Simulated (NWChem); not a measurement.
# YHClOF (SMILES [OH][Y]([F])[Cl]): levels of theory compared

Aim: a comparison of 3 runs (HF/STO-3G, HF/3-21G, MP2/def2-SVP) of YHClOF. 

The results are computed with NWChem 7.3.0.

## (1) The system as given

YHClOF has 5 atoms, charge 0, and is taken as a singlet. As SMILES, `[OH][Y]([F])[Cl]`. Geometry: relaxed at PBE0-D4/def2-TZVP. This is one conformer, not always the lowest.

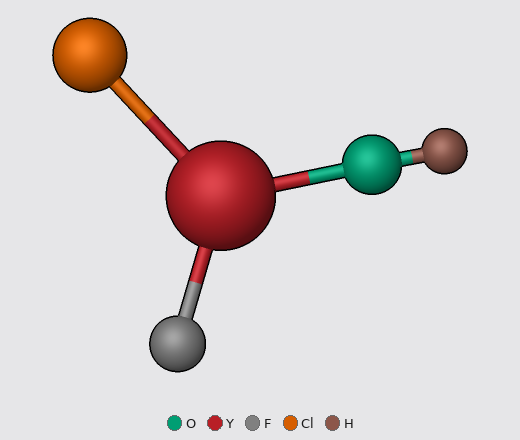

Viewed from a chosen angle; oxygen teal, yttrium red, fluorine grey, chlorine orange, hydrogen brown.

## (2) Energy and forces at HF/STO-3G (run 1)

File sp.xyz:

```xyz
5

O      0.539700     1.271900     0.449200
Y     -0.124900    -0.515900    -0.133800
F      1.020800    -2.102800     0.235700
Cl    -2.306700    -0.772200    -1.284800
H      0.871200     2.118800     0.733700
```

File run.py:

```python
from ase.io import read
from ase.calculators.nwchem import NWChem

system = read('sp.xyz')

calc = NWChem(
    label='sp',
    theory='scf',
    memory='2200 mb',
    basis='STO-3G',
    basispar='spherical bse',
    scf={'nopen': '0', 'rhf': None, 'thresh': '1e-08', 'maxiter': '80', 'print': 'low'},
)
system.calc = calc

forces = system.get_forces()
print("Total energy (eV):", round(system.get_potential_energy(), 6))
print("forces (eV/A):")
for s, f in zip(system.symbols, forces):
    print(f"{s:2s} {f[0]:10.5f} {f[1]:10.5f} {f[2]:10.5f}")
```

Started as:

```bash
$ export ASE_NWCHEM_COMMAND="nwchem PREFIX.nwi > PREFIX.nwo"
$ python run.py
```

What it wrote:

```text
Total energy (eV): -106799.858398
forces (eV/A):
O    -0.81442   -1.98942   -0.68705
Y     0.20024    0.89644    0.22425
F     0.13920   -0.23248    0.03959
Cl   -0.08099   -0.02417   -0.04463
H     0.55592    1.34962    0.46784
```

The calculator wrote sp.nwi:

```
title "sp"

permanent_dir sp

scratch_dir sp

start sp

geometry units angstrom nocenter noautosym noautoz
  O  5.3969999999999996e-01 1.2719000000000000e+00 4.4919999999999999e-01
  Y  -1.2490000000000000e-01 -5.1590000000000003e-01 -1.3380000000000000e-01
  F  1.0207999999999999e+00 -2.1027999999999998e+00 2.3569999999999999e-01
  Cl -2.3067000000000002e+00 -7.7220000000000000e-01 -1.2847999999999999e+00
  H  8.7119999999999997e-01 2.1187999999999998e+00 7.3370000000000002e-01
end

memory 2200 mb

basis spherical bse noprint
   * library STO-3G
end

scf
  nopen 0
  rhf
  thresh 1e-08
  maxiter 80
  print low
end

task scf gradient
```

sp.nwo:

```text
Northwest Computational Chemistry Package (NWChem) 7.3.0
             --------------------------------------------------------

           Job information
           ---------------

    nwchem branch   = 7.3.0
    use scalapack   = T
    input           = sp.nwi
    prefix          = sp.
    data base       = sp/sp.db
    status          = startup
    nproc           =        1

           Memory information
           ------------------

    heap     =     72089596 doubles =      550.0 Mbytes
    stack    =     72089601 doubles =      550.0 Mbytes
    global   =    144179200 doubles =     1100.0 Mbytes (distinct from heap & stack)
    total    =    288358397 doubles =     2200.0 Mbytes
    verify   = yes
    hardfail = no

           Directory information
           ---------------------

  0 permanent = sp
  0 scratch   = sp

                                NWChem Input Module
                                -------------------

                                        sp
                                        --

[... 27 lines left out ...]
            Nuclear Dipole moment (a.u.)
[... 46 lines left out ...]
  ao basis        = "ao basis"
  functions       =    47
  atoms           =     5
  closed shells   =    37
  open shells     =     0
  charge          =   0.00
  wavefunction    = RHF
  input vectors   = atomic
  output vectors  = sp/sp.movecs
  use symmetry    = F
  symmetry adapt  = F

 Forming initial guess at       0.0s

 Starting SCF solution at       0.1s

       Final RHF  results
       ------------------

         Total SCF energy =  -3924.822436556608
      One-electron energy =  -6223.365104460324
      Two-electron energy =   1916.224474945277
 Nuclear repulsion energy =    382.318192958438

        Time for solution =      3.0s

                              NWChem Gradients Module
                              -----------------------

                         RHF ENERGY GRADIENTS

    atom               coordinates                        gradient
                 x          y          z           x          y          z
   1 O       1.019885   2.403542   0.848865    0.015838   0.038688   0.013361
   2 Y      -0.236027  -0.974910  -0.252845   -0.003894  -0.017433  -0.004361
   3 F       1.929032  -3.973716   0.445408   -0.002707   0.004521  -0.000770
   4 Cl     -4.359031  -1.459246  -2.427920    0.001575   0.000470   0.000868
   5 H       1.646329   4.003951   1.386492   -0.010811  -0.026246  -0.009098

 Task  times  cpu:        4.9s     wall:        4.9s
 Total times  cpu:        4.9s     wall:        4.9s
```

It took 5.7 s on 1 thread of AMD EPYC 9R45 (Zen 5), shared host; peak memory 0.1 GiB.

## (3) Energy and gradient at HF/3-21G (run 2)

File clfhoy.xyz:

```xyz
5
ClFHOY hf
O      0.539700     1.271900     0.449200
Y     -0.124900    -0.515900    -0.133800
F      1.020800    -2.102800     0.235700
Cl    -2.306700    -0.772200    -1.284800
H      0.871200     2.118800     0.733700
```

File run.py:

```python
from ase.io import read
from ase.calculators.nwchem import NWChem

molecule = read('clfhoy.xyz')

calc = NWChem(
    label='clfhoy',
    theory='scf',
    memory='2200 mb',
    basis='3-21G',
    basispar='spherical bse',
    scf={'nopen': '0', 'rhf': None, 'thresh': '1e-08', 'maxiter': '80'},
)
molecule.calc = calc

forces = molecule.get_forces()
print(f"energy = {molecule.get_potential_energy():.6f} eV")
print("forces (eV/A):")
for s, f in zip(molecule.symbols, forces):
    print(f"{s:2s} {f[0]:10.5f} {f[1]:10.5f} {f[2]:10.5f}")
print("dipole (e A):", molecule.get_dipole_moment().round(4))
```

Started as:

```bash
$ export ASE_NWCHEM_COMMAND="nwchem PREFIX.nwi > PREFIX.nwo"
$ python run.py
```

What it wrote:

```text
energy = -107408.306050 eV
forces (eV/A):
O    -0.49602   -1.29440   -0.42979
Y     2.22215    0.33131    1.18132
F    -0.69713    0.95326   -0.22651
Cl   -1.09724   -0.13807   -0.58009
H     0.06819    0.14789    0.05507
dipole (e A): [0.6173 0.5565 0.3919]
```

The calculator wrote clfhoy.nwi:

```
title "clfhoy"

permanent_dir clfhoy

scratch_dir clfhoy

start clfhoy

geometry units angstrom nocenter noautosym noautoz
  O  5.3969999999999996e-01 1.2719000000000000e+00 4.4919999999999999e-01
  Y  -1.2490000000000000e-01 -5.1590000000000003e-01 -1.3380000000000000e-01
  F  1.0207999999999999e+00 -2.1027999999999998e+00 2.3569999999999999e-01
  Cl -2.3067000000000002e+00 -7.7220000000000000e-01 -1.2847999999999999e+00
  H  8.7119999999999997e-01 2.1187999999999998e+00 7.3370000000000002e-01
end

memory 2200 mb

basis spherical bse noprint
   * library 3-21G
end

scf
  nopen 0
  rhf
  thresh 1e-08
  maxiter 80
end

task scf gradient
```

clfhoy.nwo, shortened:

```text
[...]
      One-electron energy =  -6225.294667731315
[... 1 line left out ...]
 Nuclear repulsion energy =    382.318192958438
[... 55 lines left out ...]
                       ROHF Final Molecular Orbital Analysis
[... 270 lines left out ...]
     1   1 0 0      1.166475      0.000000    -56.141869
[...]
  wavefunction    =   RHF
                         RHF ENERGY GRADIENTS
    atom               coordinates                        gradient
                 x          y          z           x          y          z
   1 O       1.019885   2.403542   0.848865    0.009646   0.025172   0.008358
   2 Y      -0.236027  -0.974910  -0.252845   -0.043214  -0.006443  -0.022973
   3 F       1.929032  -3.973716   0.445408    0.013557  -0.018538   0.004405
   4 Cl     -4.359031  -1.459246  -2.427920    0.021338   0.002685   0.011281
   5 H       1.646329   4.003951   1.386492   -0.001326  -0.002876  -0.001071
[...]
```

It took 7.2 s on 1 thread of AMD EPYC 9R45 (Zen 5), shared host; peak memory 0.1 GiB.

## (4) Energy and gradient at MP2/def2-SVP (core potential) (run 3)

File clfhoy.nw:

```
start clfhoy
title "ClFHOY mp2"
memory stack 880 mb heap 220 mb global 1100 mb
geometry units angstrom noautosym nocenter noautoz
O        0.539700       1.271900       0.449200
Y       -0.124900      -0.515900      -0.133800
F        1.020800      -2.102800       0.235700
Cl      -2.306700      -0.772200      -1.284800
H        0.871200       2.118800       0.733700
end
basis spherical bse
O library def2-SVP
Y library def2-SVP
F library def2-SVP
Cl library def2-SVP
H library def2-SVP
end
ecp bse
Y library def2-SVP
end
scf
thresh 1e-08
maxiter 80
print low
end
mp2
freeze core 7
tight
end
task mp2 gradient
```

Started as:

```bash
$ nwchem clfhoy.nw > clfhoy.out
```

What it wrote:

```text
[...]
  functions       =    82
[...]
  wavefunction    = RHF
[...]
         Total SCF energy =   -672.241456469834
      One-electron energy =  -1241.693944169108
      Two-electron energy =    420.109260302271
 Nuclear repulsion energy =    149.343227397003
        Time for solution =      7.6s
[...]
          Total MP2 energy          -672.924825117022
[...]
                         mp2 ENERGY GRADIENTS
    atom               coordinates                        gradient
                 x          y          z           x          y          z
   1 O       1.019885   2.403542   0.848865    0.001515   0.003481   0.001249
   2 Y      -0.236027  -0.974910  -0.252845    0.004439   0.000573   0.002350
   3 F       1.929032  -3.973716   0.445408   -0.001374   0.002376  -0.000380
   4 Cl     -4.359031  -1.459246  -2.427920   -0.002088  -0.000071  -0.001079
   5 H       1.646329   4.003951   1.386492   -0.002493  -0.006360  -0.002140
[...]
```

Run time: 21 s. Hardware: 1 thread of AMD EPYC 9R45 (Zen 5), shared host; peak memory 0.28 GiB.

## (5) Overview of the runs

```
run                          level  module  core potential   energy (Eh)  largest force (eV/Å)  wall time
  1                      HF/STO-3G     scf               –  -3924.822437                 2.257      5.7 s
  2                       HF/3-21G     scf               –  -3947.182476                 2.538      7.2 s
  3  MP2/def2-SVP (core potential)     mp2        def2-SVP   -672.924825                 0.368       21 s
```

## (6) What came out

| quantity | value |
| --- | --- |
| run 3: total energy | -672.92483 Eh |
| run 3: dipole moment (of the density that the program reports) | 3.07 D |
| run 3: correlation energy (7 core orbitals frozen) | -683.4 mEh |
| run 3: largest force on an atom | 0.368 eV/Å |

**Reading.** Some runs of one species differ in core potentials or relativity; totals across that change don't compare. In run 1 the basis is minimal, so the values are rough. In runs 1, 2 relativity is left out where basis or elements ask for it. All runs together took 34 s, the longest 21 s.
